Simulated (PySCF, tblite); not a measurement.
# C6H9BSSe: geometry, infrared bands and NMR shifts

Aim: predict the infrared bands and NMR shifts of C6H9BSSe (`BCc1cc([Se]C)cs1`).

Programs: tblite 0.8.0 and PySCF 2.14.0, with density-fitted response routines of our own. Each step states its level of theory. These are calculated values for one molecule in the gas phase, unless marked as measured. Atoms count from 0, in the outputs and in this text.

## 1. The starting structure

18 atoms, charge 0, multiplicity 1; geometry from: force field or distance geometry start.

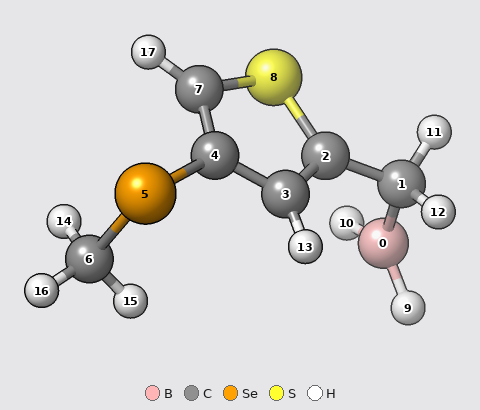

As it starts; boron pink, carbon grey, selenium orange, sulfur yellow, hydrogen white, atoms numbered; sticks join atoms by distance.

## 2. Geometry optimisation with GFN2-xTB

Job settings and geometry (Å):

```
{"job": {"kind": "relax", "xc": "GFN2-xTB", "basis": "xTB"}, "charge": 0, "multiplicity": 1}
B     -2.471700    -1.123100    -1.472200
C     -2.594900    -0.303200    -0.118900
C     -1.236200    -0.196700     0.537300
C     -0.300900     0.799400     0.267200
C      0.890200     0.601900     0.993500
Se     2.387100     1.789200     0.838900
C      3.124600     0.766800    -0.645200
C      0.901500    -0.520800     1.799400
S     -0.584300    -1.300100     1.622900
H     -2.786800    -0.610400    -2.488200
H     -2.094400    -2.237800    -1.467900
H     -3.292800    -0.838200     0.574700
H     -3.001200     0.706200    -0.306700
H     -0.458600     1.612400    -0.412700
H      3.325900    -0.267800    -0.311600
H      2.398500     0.753800    -1.471300
H      4.071500     1.236600    -0.975800
H      1.713800    -0.861900     2.418300
```

The run is started by

```
> OMP_NUM_THREADS=1 python probes_run.py task.json out
```

This one command runs all jobs of the session in turn.

The log of the run:

```text
step      E/eV     max force
  0    -681.36316    2.278
  1    -681.50008    0.668
  2    -681.52010    0.319
  3    -681.52769    0.275
  4    -681.53732    0.189
  5    -681.54110    0.121
  6    -681.54407    0.135
  7    -681.54687    0.144
  8    -681.55004    0.151
  9    -681.55228    0.119
 10    -681.55362    0.092
 11    -681.55455    0.106
 12    -681.55545    0.107
 13    -681.55641    0.094
 14    -681.55751    0.072
 15    -681.55867    0.088
 16    -681.55968    0.075
 17    -681.56038    0.078
 18    -681.56088    0.052
 19    -681.56136    0.055
 20    -681.56192    0.068
 21    -681.56247    0.076
 22    -681.56295    0.068
 23    -681.56339    0.055
 24    -681.56387    0.054
 25    -681.56440    0.065
 26    -681.56488    0.062
 27    -681.56528    0.059
 28    -681.56566    0.072
 29    -681.56606    0.058
 30    -681.56639    0.043
 31    -681.56657    0.026
 32    -681.56667    0.032
 33    -681.56677    0.035
 34    -681.56690    0.035
 35    -681.56706    0.035
 36    -681.56721    0.028
 37    -681.56735    0.029
 38    -681.56750    0.032
 39    -681.56769    0.042
 40    -681.56784    0.030
 41    -681.56793    0.019
 42    -681.56798    0.014
 43    -681.56802    0.020
 44    -681.56806    0.021
 45    -681.56810    0.012
 46    -681.56813    0.011
 47    -681.56815    0.013
 48    -681.56820    0.022
 49    -681.56828    0.029
 50    -681.56841    0.033
 51    -681.56858    0.040
 52    -681.56879    0.040
 53    -681.56902    0.039
 54    -681.56929    0.044
 55    -681.56962    0.045
 56    -681.57007    0.067
 57    -681.57085    0.093
 58    -681.57237    0.137
 59    -681.57450    0.181
 60    -681.57663    0.168
 61    -681.57994    0.158
 62    -681.58212    0.109
 63    -681.58364    0.084
 64    -681.58527    0.157
 65    -681.58710    0.125
 66    -681.58862    0.089
 67    -681.58957    0.097
 68    -681.59093    0.078
 69    -681.59209    0.072
 70    -681.59287    0.059
 71    -681.59349    0.068
 72    -681.59415    0.072
 73    -681.59508    0.078
 74    -681.59600    0.092
 75    -681.59705    0.080
 76    -681.59820    0.079
 77    -681.59954    0.090
 78    -681.60061    0.100
 79    -681.60218    0.138
 80    -681.60358    0.108
 81    -681.60594    0.081
 82    -681.60712    0.090
 83    -681.60891    0.097
 84    -681.61104    0.083
 85    -681.61230    0.103
 86    -681.61317    0.069
 87    -681.61377    0.063
 88    -681.61435    0.046
 89    -681.61498    0.057
 90    -681.61577    0.061
 91    -681.61692    0.071
 92    -681.61801    0.097
 93    -681.61813    0.103
 94    -681.61943    0.099
 95    -681.62012    0.069
 96    -681.62125    0.067
 97    -681.62166    0.026
 98    -681.62175    0.029
 99    -681.62188    0.034
100    -681.62201    0.032
101    -681.62219    0.031
102    -681.62236    0.028
103    -681.62249    0.024
104    -681.62260    0.027
105    -681.62271    0.027
106    -681.62286    0.029
107    -681.62301    0.032
108    -681.62313    0.032
109    -681.62323    0.024
110    -681.62332    0.021
111    -681.62339    0.016
112    -681.62343    0.014
113    -681.62345    0.014
114    -681.62349    0.015
115    -681.62355    0.017
116    -681.62362    0.019
117    -681.62368    0.021
118    -681.62373    0.020
119    -681.62380    0.020
120    -681.62389    0.025
121    -681.62397    0.025
122    -681.62404    0.018
123    -681.62409    0.020
124    -681.62414    0.018
125    -681.62419    0.015
126    -681.62423    0.015
127    -681.62426    0.010
128    -681.62428    0.012
129    -681.62430    0.011
130    -681.62431    0.010
131    -681.62434    0.013
132    -681.62437    0.016
133    -681.62441    0.016
134    -681.62447    0.021
135    -681.62456    0.025
136    -681.62468    0.031
137    -681.62482    0.031
138    -681.62496    0.028
139    -681.62514    0.034
140    -681.62543    0.052
141    -681.62590    0.089
142    -681.62656    0.098
143    -681.62719    0.090
144    -681.62617    0.137
145    -681.62786    0.079
146    -681.62782    0.071
147    -681.62816    0.028
148    -681.62840    0.062
149    -681.62870    0.062
150    -681.62970    0.063
151    -681.63007    0.041
152    -681.62766    0.291
153    -681.63046    0.031
154    -681.63070    0.031
155    -681.62422    0.439
156    -681.63106    0.023
157    -681.63129    0.023
158    -681.62734    0.361
159    -681.63166    0.022
160    -681.63190    0.020
161    -681.62726    0.371
162    -681.63215    0.015
163    -681.63234    0.015
164    -681.62625    0.413
165    -681.63254    0.016
166    -681.63271    0.017
167    -681.62664    0.411
168    -681.63290    0.014
169    -681.63306    0.014
170    -681.63048    0.283
171    -681.63327    0.011
172    -681.63341    0.016
173    -681.63313    0.139
174    -681.63362    0.021
175    -681.63370    0.028
176    -681.63377    0.052
177    -681.63382    0.036
178    -681.63387    0.009
```

Relaxation path: (not every step is listed)

```
step  energy from step 0 (eV)  largest force (eV/Å)
   0                   0.0000                2.2785
   1                  -0.1369                0.6681
   2                  -0.1569                0.3194
   3                  -0.1645                0.2754
   4                  -0.1742                0.1886
   5                  -0.1779                0.1213
   6                  -0.1809                0.1346
   7                  -0.1837                0.1440
   8                  -0.1869                0.1513
  24                  -0.2007                0.0539
  40                  -0.2047                0.0295
  56                  -0.2069                0.0671
  72                  -0.2310                0.0719
  88                  -0.2512                0.0455
 104                  -0.2594                0.0266
 120                  -0.2607                0.0248
 136                  -0.2615                0.0307
 152                  -0.2645                0.2913
 168                  -0.2697                0.0145
 173                  -0.2700                0.1392
 174                  -0.2705                0.0214
 175                  -0.2705                0.0278
 176                  -0.2706                0.0516
 177                  -0.2707                0.0359
 178                  -0.2707                0.0088
```

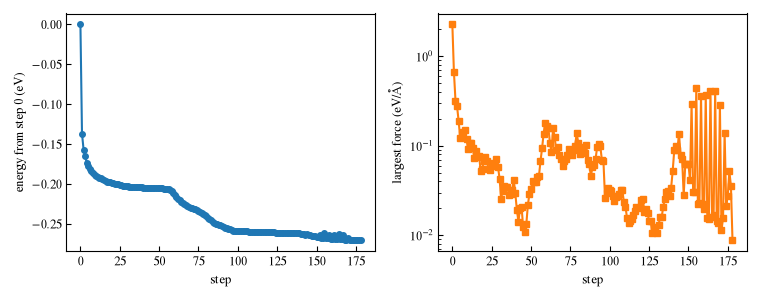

Energy and largest force along the relaxation.

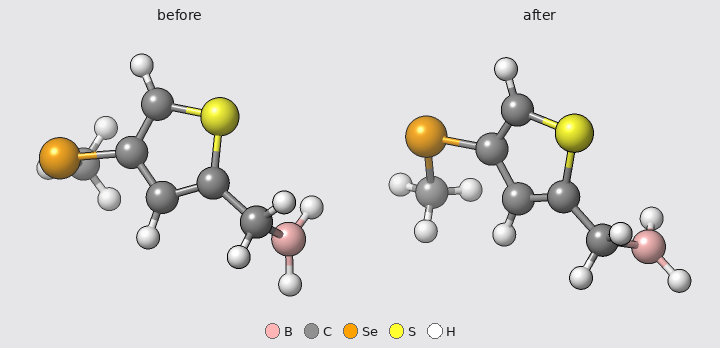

Before and after, at one scale.

Distances of close pairs at the start and the end, largest changes first:

```
  bond  before (Å)  after (Å)  change (Å)
 C2–S8       1.680      1.736      +0.056
 C2–C3       1.393      1.358      -0.035
 C7–S8       1.687      1.721      +0.034
C1–H11       1.120      1.095      -0.025
 C1–C2       1.513      1.490      -0.023
 C4–C7       1.382      1.360      -0.022
C6–H16       1.108      1.087      -0.021
C6–H14       1.106      1.087      -0.018
```

The next job starts from the end point, and lists it.

## 3. Vibrational analysis with GFN2-xTB

Job settings and geometry (Å):

```
{"job": {"kind": "ir", "xc": "GFN2-xTB", "basis": "xTB"}, "charge": 0, "multiplicity": 1}
B     -2.537915    -1.307410    -1.379299
C     -2.401237    -0.167013    -0.301594
C     -1.139350    -0.163566     0.490182
C      0.039846     0.438744     0.189513
C      1.051575     0.189417     1.153432
Se     2.822947     0.898620     1.097331
C      3.007211     1.103106    -0.840917
C      0.620739    -0.596656     2.176120
S     -1.028617    -1.047859     1.979801
H     -3.502387    -1.335921    -2.037634
H     -1.696464    -2.103051    -1.528233
H     -3.253317    -0.240232     0.381668
H     -2.512235     0.803197    -0.796965
H      0.183197     1.043956    -0.687947
H      2.713376     0.175440    -1.325691
H      2.398272     1.934551    -1.187951
H      4.056250     1.310881    -1.034663
H      1.169350    -0.929887     3.034525
```

The log of the run:

```text
mode    cm-1     km/mol
  1      13.0      0.69
  2      25.7      2.10
  3      96.5      1.26
  4     110.1      2.53
  5     137.6      0.40
  6     163.8      0.64
  7     182.7      0.49
  8     220.3      2.51
  9     272.4      0.29
 10     292.3      0.50
 11     319.0      1.74
 12     478.6      0.50
 13     522.9      1.77
 14     555.5      0.37
 15     563.3      0.64
 16     566.7     19.89
 17     697.3      0.26
 18     711.8     12.73
 19     788.5      4.74
 20     799.0      8.56
 21     845.1      8.57
 22     859.6    104.89
 23     867.6     96.83
 24     875.7     13.68
 25     876.2     13.26
 26     948.6     26.06
 27    1066.1      6.04
 28    1070.7     28.85
 29    1128.7      2.77
 30    1181.5     28.87
 31    1190.3     38.46
 32    1248.0     73.01
 33    1279.5      9.14
 34    1320.7      5.85
 35    1415.8     22.42
 36    1429.9      8.18
 37    1440.2      5.91
 38    1459.7      6.07
 39    1560.3     43.80
 40    2652.2     96.60
 41    2692.5    120.87
 42    2934.2     12.75
 43    2955.6     19.04
 44    3001.8      4.43
 45    3014.3     11.03
 46    3029.5      9.83
 47    3125.4     13.59
 48    3159.7      4.42
```

Which atoms move in the most intense modes:

```
cm⁻¹  km/mol                                 atoms
 860   104.9            C7 33 %, H10 12 %, B0 10 %
 868    96.8  H16 16 %, H9 13 %, H10 13 %, B0 12 %
1182    28.9  H12 25 %, C2 16 %, H9 15 %, H10 13 %
1190    38.5   H9 27 %, H10 23 %, C2 14 %, B0 11 %
1248    73.0           C1 35 %, H11 31 %, H12 20 %
1560    43.8                      C2 49 %, C3 35 %
2652    96.6                     H9 55 %, H10 41 %
2692   120.9            H10 52 %, H9 37 %, B0 11 %
```

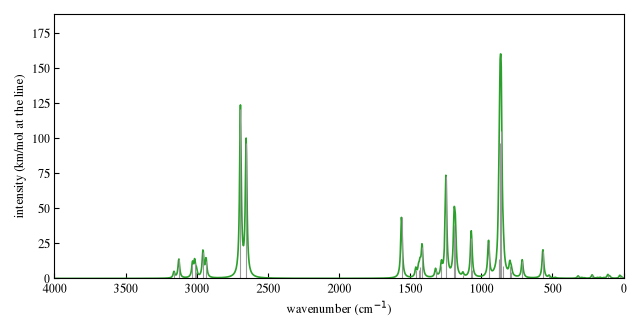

The infrared spectrum from these modes, unscaled. Lines are broadened to a width of 14 cm⁻¹ (Lorentzian).

## 4. NMR shieldings: PBE0/pcSseg-1

Same as in step 3 but for these lines:

```diff
@@ -1,2 +1,2 @@
-{"job": {"kind": "ir", "xc": "GFN2-xTB", "basis": "xTB"}, "charge": 0, "multiplicity": 1}
+{"job": {"kind": "nmr", "xc": "PBE0", "basis": "pcSseg-1"}, "charge": 0, "multiplicity": 1}
 B     -2.537915    -1.307410    -1.379299
```

Method: GIAO PBE0/pcSseg-1 NMR shielding, non-relativistic, gas phase.

The log of the run:

```text
coarse grid: 72160 points
cycle   1  E = -3057.5092635244  dE =  2.742e-01  |g| = 7.518e-01  |ddm| = 4.353e+00
cycle   2  E = -3057.5004810883  dE =  8.782e-03  |g| = 5.832e-01  |ddm| = 8.837e-01
cycle   3  E = -3057.5442569799  dE = -4.378e-02  |g| = 2.174e-01  |ddm| = 7.223e-01
cycle   4  E = -3057.5557187481  dE = -1.146e-02  |g| = 7.165e-02  |ddm| = 3.253e-01
cycle   5  E = -3057.5569323094  dE = -1.214e-03  |g| = 1.616e-02  |ddm| = 8.652e-02
cycle   6  E = -3057.5570025150  dE = -7.021e-05  |g| = 3.321e-03  |ddm| = 2.010e-02
cycle   7  E = -3057.5570047541  dE = -2.239e-06  |g| = 1.281e-03  |ddm| = 4.047e-03
final grid: 151624 points
cycle   8  E = -3057.5570390513  dE =  5.320e-07  |g| = 1.979e-03  |ddm| = 4.131e-03
cycle   9  E = -3057.5570367199  dE =  2.331e-06  |g| = 3.570e-03  |ddm| = 5.490e-03
cycle  10  E = -3057.5570400140  dE = -3.294e-06  |g| = 3.825e-04  |ddm| = 3.763e-03
cycle  11  E = -3057.5570400532  dE = -3.913e-08  |g| = 3.107e-05  |ddm| = 4.317e-04
cycle  12  E = -3057.5570400533  dE = -1.801e-10  |g| = 1.100e-05  |ddm| = 4.114e-05
converged SCF energy = -3057.5570400533

GIAO shielding tensors (ppm)
atom      isotropic    diamagn.    paramagn.     s11        s22        s33       span
  0 B        9.314     190.747    -181.432    -62.309    -33.045    123.297    185.605
  1 C      147.921     247.814     -99.893    123.126    157.929    162.708     39.583
  2 C       27.350     266.332    -238.982    -50.261      4.167    128.144    178.404
  3 C       61.199     252.201    -191.002    -19.776     63.524    139.848    159.625
  4 C       45.563     258.196    -212.633    -25.985     38.301    124.372    150.358
  5 Se    1580.258    2994.277   -1414.018   1152.343   1481.658   2106.773    954.430
  6 C      170.248     248.087     -77.839    150.644    173.016    187.083     36.440
  7 C       63.743     258.563    -194.819    -20.949     78.337    133.842    154.791
  8 S      262.716    1057.776    -795.060    102.456    328.890    356.802    254.346
  9 H       23.768      28.634      -4.867     16.865     26.474     27.963     11.098
 10 H       23.950      28.601      -4.651     14.565     27.664     29.622     15.057
 11 H       28.579      28.252       0.327     21.637     29.432     34.667     13.030
 12 H       28.295      29.367      -1.072     21.934     28.865     34.087     12.153
 13 H       25.098      35.496     -10.398     20.529     23.910     30.856     10.327
 14 H       29.356      30.495      -1.139     24.162     27.183     36.722     12.559
 15 H       28.933      30.050      -1.117     23.468     26.492     36.838     13.370
 16 H       29.797      27.234       2.563     23.656     26.657     39.078     15.422
 17 H       25.167      32.181      -7.014     20.791     26.811     27.898      7.107
```

Run time: 1.9 min. Hardware: 1 thread of Arm Neoverse N1, shared host; peak memory 1 GiB.

Shifts follow as δ = σ(reference) − σ, with reference shieldings (ppm) from runs at the same level and on the same kind of geometry: 1H TMS 31.72, 13C TMS 186.9, 11B BF3·OEt2 100.1, 77Se Me2Se 1758, 33S CS2 504. The references are single molecules in the gas phase. Atoms listed in one row are averaged.

```
        atoms                                              environment  σ (ppm)  δ (ppm)
           C2      substituted aromatic carbon next to the ring sulfur     27.4    159.6
           C4                              substituted aromatic carbon     45.6    141.4
           C3                                              aromatic CH     61.2    125.7
           C7                      aromatic CH next to the ring sulfur     63.7    123.2
           C1                 sp3 CH2 bonded to B, on an aromatic ring    147.9     39.0
           C6                               methyl carbon bonded to Se    170.2     16.7
      H9, H10                          hydrogen on a boron bonded to C    23.86     7.86
          H13                               hydrogen on an aromatic CH    25.10     6.62
          H17       hydrogen on an aromatic CH next to the ring sulfur    25.17     6.55
     H11, H12  hydrogen on an sp3 CH2 bonded to B, on an aromatic ring    28.44     3.28
H14, H15, H16                 hydrogen on a methyl carbon bonded to Se    29.36     2.36
           B0                                   boron bonded to C, 2 H      9.3     90.8
          Se5                                   selenium bonded to 2 C     1580      178
           S8                                     aromatic ring sulfur      263      241
```

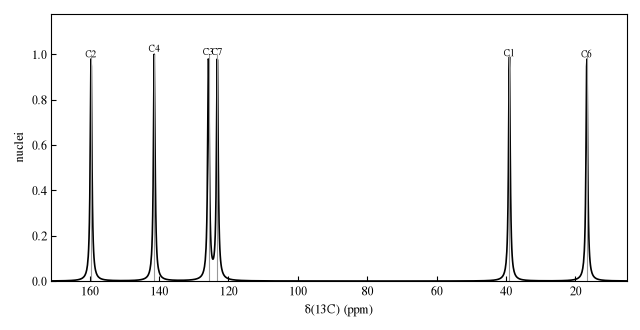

13C lines at the computed shifts, without couplings. Lines are broadened to a width of 0.57 ppm (Lorentzian).

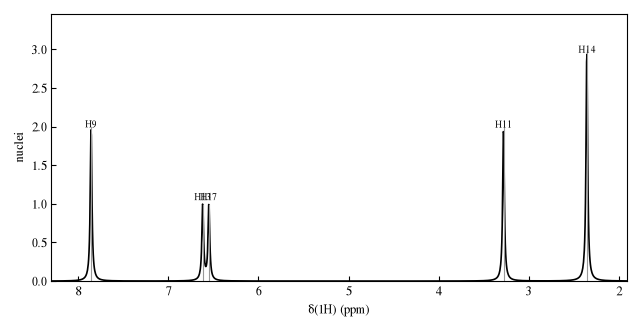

1H lines at the computed shifts, without couplings. Lines are broadened to a width of 0.02 ppm (Lorentzian).

The run also stored atomic charges by several schemes (e):

```
atoms  Mulliken    IAO  Hirshfeld  ESP fit
   B0      0.21   0.09       0.17     0.53
   C1     -0.33  -0.42      -0.14    -0.36
   C2     -0.41  -0.12      -0.02    -0.07
   C3      0.09  -0.21      -0.09    -0.01
   C4     -0.23  -0.16      -0.06    -0.19
  Se5      0.01   0.20       0.05    -0.04
   C6     -0.36  -0.54      -0.13    -0.58
   C7     -0.22  -0.35      -0.11    -0.21
   S8      0.28   0.31       0.10     0.02
```

Hirshfeld charges:

B0 0.17; C1 -0.14; C2 -0.02; C3 -0.09; C4 -0.06; Se5 0.05; C6 -0.13; C7 -0.11; S8 0.10; H9 -0.06; H10 -0.06; H11 0.05; H12 0.06; H13 0.05; H14 0.04; H15 0.04; H16 0.05; H17 0.05

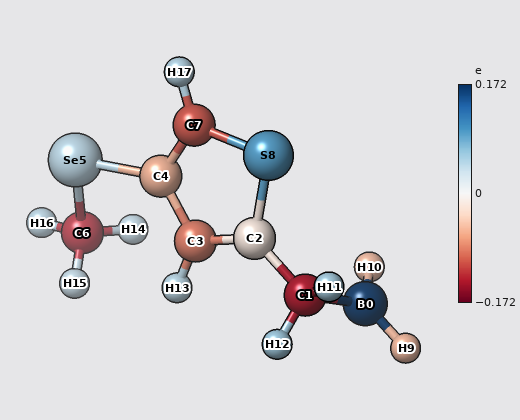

Hirshfeld charges, as colours on the atoms.

Mayer bond orders: B0–C1 0.98, C1–C2 1.04, C2–C3 1.56, C3–C4 1.19, C4–Se5 1.01, Se5–C6 1.03, C4–C7 1.56, C7–S8 1.13, S8–C2 1.18.

Ring of atoms C2, C3, C4, C7, S8: NICS(0) -10.9, NICS(1) -9.7, NICS(1)zz -22.1 ppm (means of both faces).

## 5. Summary of results

| quantity | value |
| --- | --- |
| strongest single infrared mode (GFN2-xTB) | 2692 cm⁻¹, 121 km/mol |
| zero-point energy (GFN2-xTB) | 80.3 kcal/mol |
| 13C shifts against TMS (PBE0/pcSseg-1) | 159.6, 141.4, 125.7, 123.2, 39.0, 16.7 ppm |
| 1H shifts against TMS (PBE0/pcSseg-1, means over atoms taken as alike) | 7.86, 6.62, 6.55, 3.28, 2.36 ppm |
| 11B shifts against BF3·OEt2 (PBE0/pcSseg-1) | 90.8 ppm |
| 77Se shifts against Me2Se (PBE0/pcSseg-1) | 178 ppm |
| 33S shifts against CS2 (PBE0/pcSseg-1) | 241 ppm |

In words: The optimisation took 178 steps and gained 0.271 eV; among the close pairs (by a distance rule), C2–S8 changed most, from 1.680 to 1.736 Å. All 48 modes are real, so the xTB geometry is a minimum. The strongest single mode, at 2692 cm⁻¹, moves mainly H10 and H9. GFN2-xTB is a fitted tight-binding method: band positions and strengths are rough. Its intensities can rank the bands wrongly. At PBE0/pcSseg-1: The largest span, 954 ppm, is at Se5, where the paramagnetic term is -1414 ppm. NICS(1)zz of -22 ppm above the planar ring from C2 marks a diatropic (aromatic) ring current. Spin-orbit coupling is left out, which matters for shieldings and couplings at and beside the heavy atoms.
